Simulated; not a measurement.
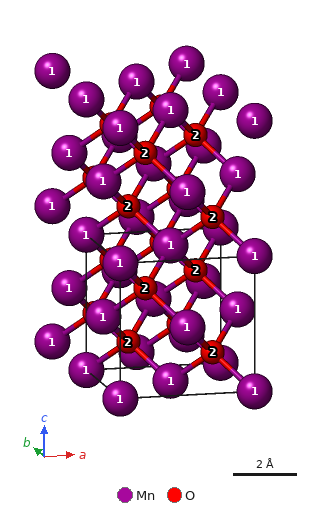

This is the input geometry for a relaxation of crystalline MnO (a generated structure, set up in F-43m). Style: ball-and-stick. Shown: the conventional cell (4 times the calculation's cell), repeated 1 × 2 × 2 with one cell outlined, slightly off an axis. Lengths and directions refer to the drawn axes.

Case: cell and atoms relaxed from a first guess.

These are results of DFT, PBE, PAW with the program's default frozen-core files, scalar-relativistic, not measurements.

The input:
```yaml
crystal:
  lattice:
    - [0.0, 2.2322827293, 2.2322827293]
    - [2.2322827293, 0.0, 2.2322827293]
    - [2.2322827293, 2.2322827293, 0.0]
  atoms:
    - { symbol: Mn, position: [0.0, 0.0, 0.0], spin: 4.0 }
    - { symbol: O, position: [0.25, 0.25, 0.25] }
magnetization:
  spin_polarized: true
kpoints:
  mp_grid: { grid: [14, 14, 14] }
scf:
  occupations: { method: fermi_dirac, width: 0.05 }
hamiltonian:
  xc: pbe
  pseudopotentials: { kind: paw }
output:
  forces: true
  stress: true
relax:
  f_tol: 0.005
  max_steps: 80
  cell: {}
```

> Predict the outcome.

No atom moves by more than 0.005 Å relative to the cell. Cell: a = b = c 4.465 → 4.800 Å (+7.5 %). Volume +24.3 %. Some distances before and after: Mn1–O2 1.933 → 2.079 Å. The space group stays F-43m (No. 216). Over 7 accepted moves (9 points after the start) the energy falls by 0.332 eV per cell of the calculation. All forces vanish by symmetry, so only the cell relaxes. The pressure goes from 21.25 to 0.00 GPa. The SCF was repeated twice at an unchanged geometry on a basis and grid sized afresh for the cell, which shifted the energy by 46.4 meV per cell of the calculation at most.

Step by step:

| step | E − E(0), meV/atom | pressure, GPa | volume, Å³/atom | note |
| --- | --- | --- | --- | --- |
| 0 | 0.00 | 21.25 | 11.124 |  |
| 1 | -72.37 | 13.29 | 11.827 |  |
| 2 | -138.34 | 3.14 | 13.221 |  |
| 3 | -139.14 | -1.76 | 13.721 |  |
| 4 | -140.64 | 0.09 | 13.537 |  |
| 5 | -140.61 | 0.00 | 13.546 |  |
| 6 | -163.83 | 2.38 | 13.546 | same geometry, new basis |
| 7 | -165.09 | 0.41 | 13.778 |  |
| 8 | -164.97 | 0.00 | 13.827 |  |
| 9 | -165.93 | 0.00 | 13.827 | same geometry, new basis |

The structure at the end:

```
CELL_PARAMETERS angstrom
0.00000 2.40015 2.40015
2.40015 0.00000 2.40015
2.40015 2.40015 0.00000
ATOMIC_POSITIONS crystal
Mn 0.00000 0.00000 0.00000
O 0.25000 0.25000 0.25000
```

The end point in the same view:

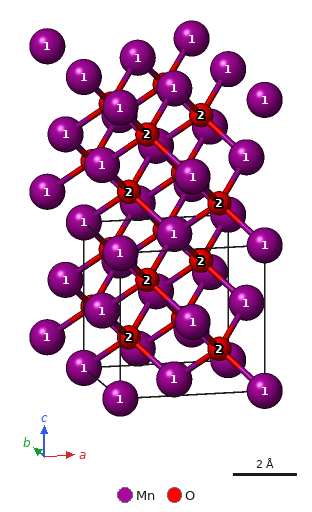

Run time: the run behind this (2 atoms in its input) needed 89 s of wall time on one thread (processor not recorded). The program was a development build.
